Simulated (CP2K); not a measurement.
# BSiH5 (SMILES B[SiH3]): PBE/DZVP-MOLOPT-SR-GTH (core potential)

Aim: the vertical singlet–triplet gap of BSiH5 at PBE/DZVP-MOLOPT-SR-GTH (core potential), from 2 runs. 

The calculation is run with CP2K 2026.2.

2 further runs of the same task are left out: 2 set aside as unsound or not needed. Runs told in other sessions of the task aren't counted.

## (1) The molecule

The species is BSiH5 (7 atoms), meant as a singlet with charge 0. As SMILES, `B[SiH3]`. The shape is that of a PBE0-D4/def2-TZVP optimisation.

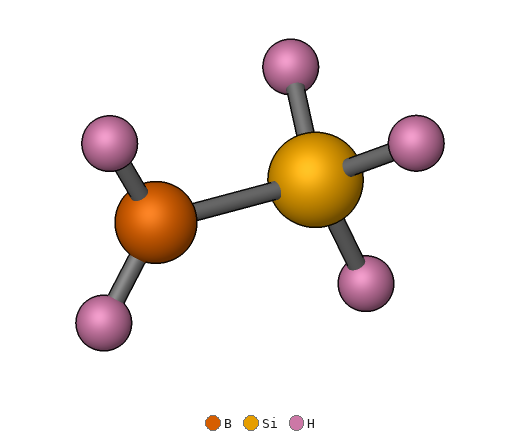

The structure, seen from a chosen angle (boron orange, silicon amber, hydrogen pink).

## (2) The energy at PBE/DZVP-MOLOPT-SR-GTH (core potential)

Contents of qs.inp:

```
&GLOBAL
   PROJECT qs
   RUN_TYPE ENERGY
   PRINT_LEVEL MEDIUM
&END GLOBAL

&FORCE_EVAL
   METHOD QS
   &DFT
      BASIS_SET_FILE_NAME BASIS_MOLOPT
      POTENTIAL_FILE_NAME GTH_POTENTIALS
      CHARGE 0
      MULTIPLICITY 1
      &QS
         METHOD GPW
         EPS_DEFAULT 1.0E-10
      &END QS
      &MGRID
         CUTOFF 400
         REL_CUTOFF 50
         NGRIDS 4
      &END MGRID
      &POISSON
         PERIODIC NONE
         POISSON_SOLVER MULTIPOLE
      &END POISSON
      &SCF
         SCF_GUESS ATOMIC
         EPS_SCF 1.0E-06
         MAX_SCF 80
         ADDED_MOS 5
         &DIAGONALIZATION
            ALGORITHM STANDARD
         &END DIAGONALIZATION
         &MIXING
            METHOD PULAY_MIXING
            ALPHA 0.2
            NBUFFER 8
         &END MIXING
      &END SCF
      &XC
         &XC_FUNCTIONAL PBE
         &END XC_FUNCTIONAL
      &END XC
      &PRINT
         &MOMENTS
            PERIODIC F
            REFERENCE COM
            MAX_MOMENT 1
         &END MOMENTS
         &MO ON
            ENERGIES T
            OCCUPATION_NUMBERS T
            NDIGITS 6
            &EACH
               QS_SCF 0
            &END EACH
            ADD_LAST NUMERIC
         &END MO
         &HIRSHFELD OFF
         &END HIRSHFELD
      &END PRINT
   &END DFT
   &SUBSYS
      &CELL
         ABC [angstrom] 9.6 10.4 9.4
         PERIODIC NONE
      &END CELL
      &COORD
         B     -0.043200    -1.189000     0.204300
         Si     0.089100     0.785300    -0.148500
         H     -1.126000    -1.690600     0.290100
         H      0.906400    -1.902500     0.335400
         H     -0.616000     1.093400    -1.427200
         H     -0.623600     1.516700     0.939600
         H      1.474500     1.318800    -0.239500
      &END COORD
      &TOPOLOGY
         &CENTER_COORDINATES
         &END CENTER_COORDINATES
      &END TOPOLOGY
      &KIND B
         BASIS_SET DZVP-MOLOPT-SR-GTH-q3
         POTENTIAL GTH-PBE-q3
      &END KIND
      &KIND Si
         BASIS_SET DZVP-MOLOPT-SR-GTH-q4
         POTENTIAL GTH-PBE-q4
      &END KIND
      &KIND H
         BASIS_SET DZVP-MOLOPT-SR-GTH-q1
         POTENTIAL GTH-PBE-q1
      &END KIND
   &END SUBSYS
&END FORCE_EVAL
```

The run is started by

```console
$ OMP_NUM_THREADS=1 cp2k.psmp -i qs.inp > qs.out 2>&1
```

Standard output:

```text
CP2K| version string:                                       CP2K version 2026.2
[...]
 GLOBAL| Method name                                                        CP2K
[...]
 GLOBAL| Run type                                                         ENERGY
[...]
 DFT| Spin restricted Kohn-Sham (RKS) calculation                            RKS
 DFT| Multiplicity                                                             1
[...]
 DFT| Charge                                                                   0
[...]
 FUNCTIONAL| PBE:
 QS| Method:                                                                 GPW
[...]
 QS| Density cutoff [a.u.]:                                                200.0
[...]
 QS| Relative density cutoff [a.u.]:                                        25.0
[...]
                             - Atoms:                                          7
[...]
                             - Spherical basis functions:                     51
[...]
 Number of electrons:                                                         12
[...]
     1 NoMix/Diag. 0.20E+00    1.1     1.26413935        -8.8803933852 -8.88E+00
[...]
    13 Pulay/Diag. 0.20E+00    1.4     0.00000069        -9.6335648563  4.32E-08
  *** SCF run converged in    13 steps ***
[...]
  Overlap energy of the core charge distribution:               0.00000303688388
  Self energy of the core charge distribution:                -23.36980120618300
  Core Hamiltonian energy:                                      6.57888989028237
  Hartree energy:                                              11.11686994149070
  Exchange-correlation energy:                                 -3.95952651877236
  Total energy:                                                -9.63356485629841
[...]
                     Mulliken Population Analysis
 #  Atom  Element  Kind  Atomic population                           Net charge
       1     B        1          3.115940                             -0.115940
       2     Si       2          4.219434                             -0.219434
       3     H        3          0.924583                              0.075417
       4     H        3          0.925268                              0.074732
       5     H        3          0.936662                              0.063338
       6     H        3          0.936745                              0.063255
       7     H        3          0.941367                              0.058633
 # Total charge                             12.000000                 -0.000000
[...]
  Dipole moment [Debye]
    X= -0.1259017E-01 Y= -0.2619695E+00 Z=  0.4461693E-01  Total=      0.2660399
 ENERGY| Total FORCE_EVAL ( QS ) energy [hartree]             -9.633564856298412
[...]
```

Wall time 20 s (1 thread of Intel Xeon 6975P-C (Granite Rapids), shared host); peak memory 1.3 GiB.

## (3) The triplet at the same level

Contents of gas.inp:

```
&GLOBAL
    PROJECT_NAME gas
    RUN_TYPE ENERGY
    PRINT_LEVEL MEDIUM
&END

&FORCE_EVAL
    METHOD Quickstep
    &DFT
        BASIS_SET_FILE_NAME BASIS_MOLOPT
        POTENTIAL_FILE_NAME GTH_POTENTIALS
        MULTIPLICITY 3
        UNRESTRICTED_KOHN_SHAM T
        &QS
            METHOD GPW
            EPS_DEFAULT 1.0E-10
        &END
        &MGRID
            CUTOFF 400
            REL_CUTOFF 50
            NGRIDS 4
        &END
        # isolated system
        &POISSON
            PERIODIC NONE
            POISSON_SOLVER MULTIPOLE
        &END
        # SCF settings
        &SCF
            SCF_GUESS ATOMIC
            EPS_SCF 1.0E-06
            MAX_SCF 30
            &OT
                MINIMIZER DIIS
                PRECONDITIONER FULL_ALL
            &END
            &OUTER_SCF
                EPS_SCF 1.0E-06
                MAX_SCF 5
            &END
        &END
        # functional
        &XC
            &XC_FUNCTIONAL PBE
            &END
        &END
        # extra output
        &PRINT
            &MOMENTS
                PERIODIC F
                REFERENCE COM
                MAX_MOMENT 1
            &END
            &MO_CUBES
                NLUMO 3
                NHOMO -1
                WRITE_CUBE F
            &END
            &HIRSHFELD OFF
            &END
        &END
    &END
    &SUBSYS
        &CELL
            ABC 9.6 10.4 9.4
            PERIODIC NONE
        &END
        &COORD
            SCALED T
            B    0.47734896   0.40422115   0.54767021
            Si   0.49113021   0.59405769   0.51013830
            H    0.36455729   0.35599038   0.55679787
            H    0.57626562   0.33561538   0.56161702
            H    0.41768229   0.62368269   0.37410638
            H    0.41689062   0.66438462   0.62589362
            H    0.63544271   0.64535577   0.50045745
        &END
        &KIND B
            BASIS_SET DZVP-MOLOPT-SR-GTH-q3
            POTENTIAL GTH-PBE-q3
        &END
        &KIND Si
            BASIS_SET DZVP-MOLOPT-SR-GTH-q4
            POTENTIAL GTH-PBE-q4
        &END
        &KIND H
            BASIS_SET DZVP-MOLOPT-SR-GTH-q1
            POTENTIAL GTH-PBE-q1
        &END
    &END
&END
```

The run is started by

```console
$ OMP_NUM_THREADS=1 cp2k.psmp -i gas.inp > gas.out 2>&1
```

Standard output:

```text
CP2K| version string:                                       CP2K version 2026.2
[...]
 GLOBAL| Method name                                                        CP2K
[...]
 GLOBAL| Run type                                                         ENERGY
[...]
 DFT| Spin unrestricted (spin-polarized) Kohn-Sham calculation               UKS
 DFT| Multiplicity                                                             3
[...]
 DFT| Charge                                                                   0
[...]
 FUNCTIONAL| PBE:
 QS| Method:                                                                 GPW
[...]
 QS| Density cutoff [a.u.]:                                                200.0
[...]
 QS| Relative density cutoff [a.u.]:                                        25.0
[...]
                             - Atoms:                                          7
[...]
                             - Spherical basis functions:                     51
[...]
 Number of electrons:                                                          7
[...]
     1 OT DIIS     0.15E+00    2.1     0.08099132        -8.7333306319 -8.73E+00
[...]
     4 OT DIIS     0.15E+00    2.8     0.00000056        -9.5167990928 -2.73E-10
  *** SCF run converged in     4 steps ***
[...]
  Overlap energy of the core charge distribution:               0.00000303688427
  Self energy of the core charge distribution:                -23.36980120618300
  Core Hamiltonian energy:                                      6.61129392068933
  Hartree energy:                                              11.18250615898195
  Exchange-correlation energy:                                 -3.94080100316767
  Total energy:                                                -9.51679909279511
[...]
                     Mulliken Population Analysis
 #  Atom  Element  Kind  Atomic population (alpha,beta) Net charge  Spin moment
       1     B        1         2.297208     1.037702    -0.334910     1.259506
       2     Si       2         2.277456     1.780476    -0.057932     0.496980
       3     H        3         0.480741     0.425516     0.093742     0.055225
       4     H        3         0.481284     0.425996     0.092720     0.055288
       5     H        3         0.494449     0.435959     0.069592     0.058490
       6     H        3         0.494627     0.436177     0.069196     0.058451
       7     H        3         0.474234     0.458173     0.067592     0.016061
 # Total charge and spin        7.000000     5.000000    -0.000000     2.000000
[...]
  Dipole moment [Debye]
    X=  0.1121915E+00 Y=  0.1641361E+01 Z= -0.3007393E+00  Total=      1.6724520
[...]
 HOMO - LUMO gap [eV] :    1.198766
 ENERGY| Total FORCE_EVAL ( QS ) energy [hartree]             -9.516799092795111
[...]
```

It took 79 s on 1 thread of Intel Xeon 6975P-C (Granite Rapids), shared host; peak memory 1 GiB.

## (4) Outcome

At PBE/DZVP-MOLOPT-SR-GTH (core potential):

```
                                        quantity        value
                           singlet: total energy  -9.63356 Eh
                          singlet: dipole moment       0.27 D
                            singlet: HOMO energy     -7.18 eV
                            singlet: LUMO energy     -3.29 eV
                          singlet: HOMO–LUMO gap      3.88 eV
                           triplet: total energy  -9.51680 Eh
                          triplet: dipole moment       1.67 D
     triplet: HOMO energy (highest over α and β)     -4.11 eV
                                   triplet: ⟨S²⟩        2.005
vertical energy of the triplet above the singlet     3.177 eV
```

In words: At this shape the triplet lies 3.18 eV (307 kJ/mol) above the singlet.
